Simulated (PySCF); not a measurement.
**NMR shielding calculation, with input and output: C5H3F3OS**

System: C5H3F3OS, SMILES FC(F)(F)Sc1ccoc1.
Method: GIAO PBE0/pcSseg-1 NMR shielding, non-relativistic, gas phase (PySCF 2.14.0).

The geometry comes from this level: GFN2-xTB. Figures and captions count atoms from 1; the log counts them from 0 in places.

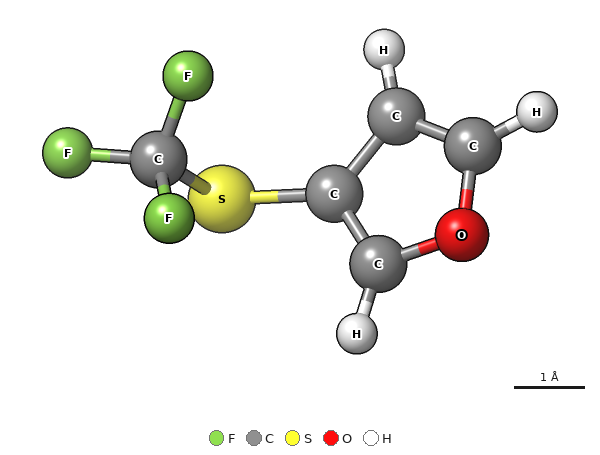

**Figure 1.** The structure as given in the input (ball-and-stick view, seen at a tilt).

The input
```
{"job": {"kind": "nmr", "xc": "PBE0", "basis": "pcSseg-1", "pop": true}, "charge": 0, "multiplicity": 1}
F      3.530871    -0.590636     0.228560
C      2.284464    -0.148203     0.127403
F      1.979927     0.480927     1.264604
F      2.255516     0.774251    -0.839497
S      1.134936    -1.527614    -0.220342
C     -0.336402    -0.551161    -0.209965
C     -1.169660    -0.273838     0.906102
C     -2.161185     0.515735     0.417148
O     -1.995948     0.732960    -0.899344
C     -0.894833     0.087602    -1.281756
H     -1.027453    -0.615372     1.909284
H     -3.009211     0.969998     0.888931
H     -0.595411     0.145839    -2.308855
```

The first line tells a small driver script what to run in PySCF; the rest is the geometry in Å.

Run on 1 CPU thread, shared host.

Launch command:
```bash
OMP_NUM_THREADS=1 python <driver script> task.json out
```

Output
```
coarse grid: 13264 points
cycle   1  E = -964.2100799442  dE =  2.089e+00  |g| = 9.551e-01  |ddm| = 3.608e+00
cycle   2  E = -964.0111131669  dE =  1.990e-01  |g| = 1.492e+00  |ddm| = 1.264e+00
cycle   3  E = -964.3720975868  dE = -3.610e-01  |g| = 6.488e-02  |ddm| = 7.831e-01
cycle   4  E = -964.3720992556  dE = -1.669e-06  |g| = 6.529e-02  |ddm| = 1.094e-01
cycle   5  E = -964.3730444205  dE = -9.452e-04  |g| = 1.565e-02  |ddm| = 6.509e-02
cycle   6  E = -964.3730964932  dE = -5.207e-05  |g| = 4.047e-03  |ddm| = 1.843e-02
cycle   7  E = -964.3730997028  dE = -3.210e-06  |g| = 1.066e-03  |ddm| = 4.001e-03
final grid: 129928 points
cycle   8  E = -964.4627556717  dE = -3.648e-05  |g| = 1.128e-02  |ddm| = 3.053e-02
cycle   9  E = -964.4627199987  dE =  3.567e-05  |g| = 1.788e-02  |ddm| = 1.966e-02
cycle  10  E = -964.4627786852  dE = -5.869e-05  |g| = 2.347e-03  |ddm| = 1.289e-02
cycle  11  E = -964.4627799710  dE = -1.286e-06  |g| = 2.814e-04  |ddm| = 2.240e-03
cycle  12  E = -964.4627799839  dE = -1.291e-08  |g| = 1.612e-04  |ddm| = 3.873e-04
cycle  13  E = -964.4627799899  dE = -5.982e-09  |g| = 2.650e-05  |ddm| = 1.801e-04
cycle  14  E = -964.4627799900  dE = -1.555e-10  |g| = 6.699e-06  |ddm| = 3.829e-05
```

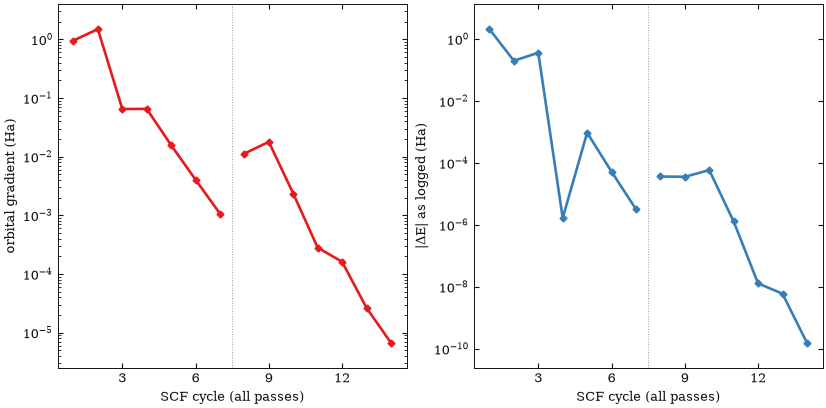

**Figure 2.** Convergence of the self-consistent field: orbital gradient and size of the energy change against the SCF cycle. The dotted line marks the change from a coarse to the final integration grid. The first 7 cycles use a coarse grid, the final grid takes over at cycle 8, and the field converges after 14 cycles in all.

```
converged SCF energy = -964.4627799900

GIAO shielding tensors (ppm)
atom      isotropic    diamagn.    paramagn.     s11        s22        s33       span
  0 F      242.293     466.984    -224.691    168.300    232.489    326.091    157.791
  1 C       45.913     243.627    -197.714     31.786     49.124     56.828     25.043
  2 F      222.643     476.338    -253.695    148.305    199.015    320.609    172.304
  3 F      223.743     475.712    -251.969    145.094    200.215    325.919    180.824
  4 S      418.721    1054.278    -635.557    187.926    339.283    728.953    541.027
  5 C       68.534     262.162    -193.627     -9.301     72.962    141.942    151.244
  6 C       61.413     250.414    -189.002    -28.024     63.363    148.899    176.924
  7 C       38.718     254.122    -215.404    -38.703     46.998    107.858    146.561
  8 O       22.180     396.403    -374.223   -136.985    -57.004    260.529    397.514
  9 C       31.762     252.901    -221.139    -49.826     40.570    104.543    154.369
 10 H       24.686      31.665      -6.979     22.475     23.974     27.609      5.134
 11 H       24.088      29.667      -5.579     21.025     24.913     26.327      5.301
 12 H       23.827      31.163      -7.336     20.660     23.374     27.447      6.786
```

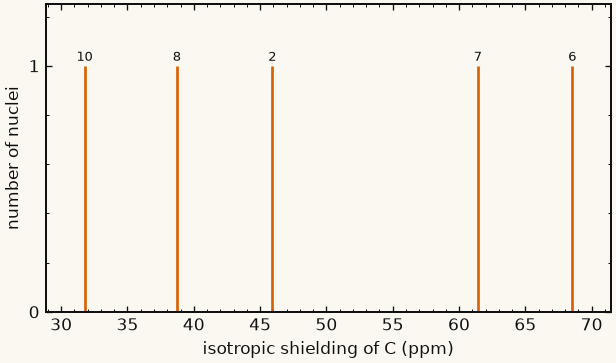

**Figure 3.** Isotropic shieldings of the carbon nuclei in this fixed geometry, labelled by atom number; shielding grows to the right, so chemical shift grows to the left. The least shielded is C10 (31.8 ppm), the most shielded C6 (68.5 ppm).

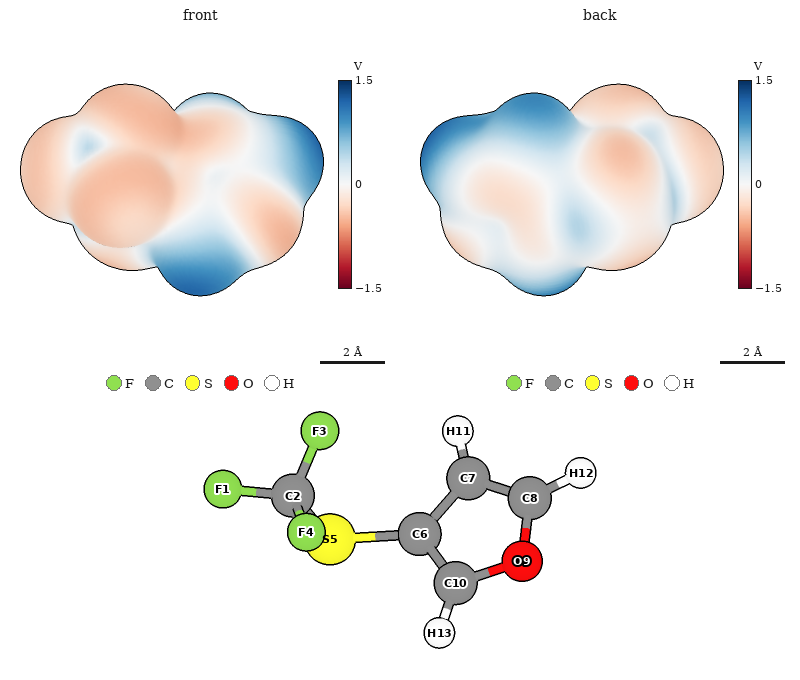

**Figure 4.** The electrostatic potential painted on the density surface at 0.001 e/bohr³, seen at a tilt and from behind; the colour scale runs from red (negative) to blue (positive). The bare structure is drawn below in the same view.

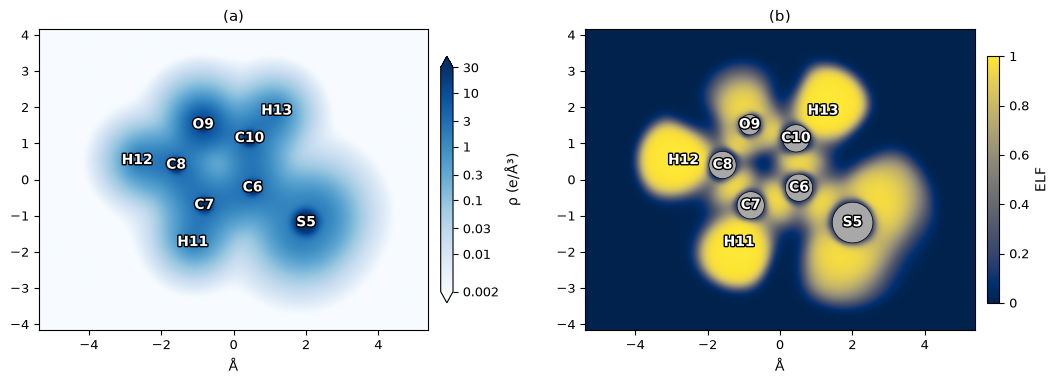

**Figure 5.** (a) electron density; (b) ELF on the plane of atoms C6, C7 and C8. Grey discs, where drawn, cover atomic cores. The section cuts through S, C, O and H sites. C–H (1.07 Å): ρ is about 2.1 e/Å³ halfway; the ELF climbs to about 1 towards the hydrogen, as it does in any bond to H; a covalent bond by its length. C–C (1.42 Å): ρ at the midpoint is about 1.9 e/Å³; the ELF peaks at about 0.95 between the atoms, which marks a covalent bond.

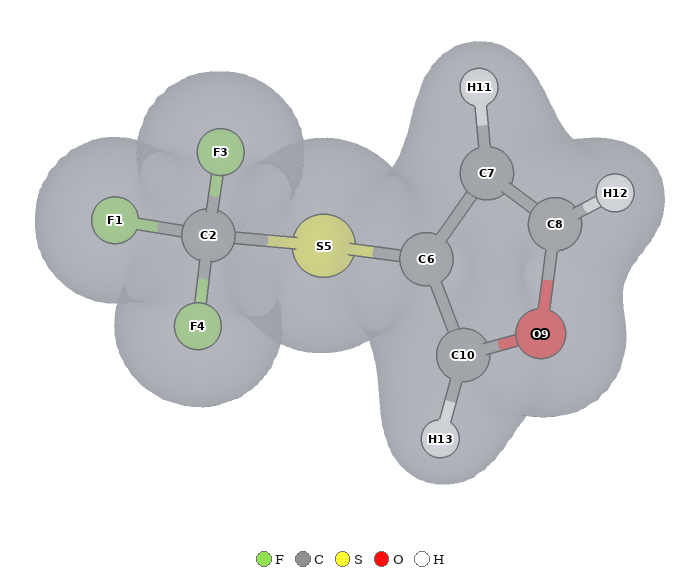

**Figure 6.** Isosurface of the electron density at 0.2 e/Å³ (grey), seen at a tilt. At this value the surface is in one piece. On the grid the lowest density along these lines, outside the cores, is 2 e/Å³ (C–F, 1.33 Å), 2 e/Å³ (C–O, 1.33 Å), 2.2 e/Å³ (C–C, 1.36 Å) and 1.3 e/Å³ (C–S, 1.77 Å).

Summary

```tsv
quantity	value
outcome	converged
total energy	−964.462780 hartree
HOMO	−7.28 eV
LUMO	−0.57 eV
dipole moment	1.92 D
isotropic shielding, F	222.6 to 242.3 ppm
isotropic shielding, C	31.8 to 68.5 ppm
isotropic shielding, S	418.7 ppm
isotropic shielding, O	22.2 ppm
isotropic shielding, H	23.8 to 24.7 ppm
wall time	28 s
peak memory	0.96 GiB
```

Notes

Settings chosen away from the usual ones: PBE0/pcSseg-1.

Hardware used: one thread of Arm Neoverse V2. The machine was shared with other jobs.
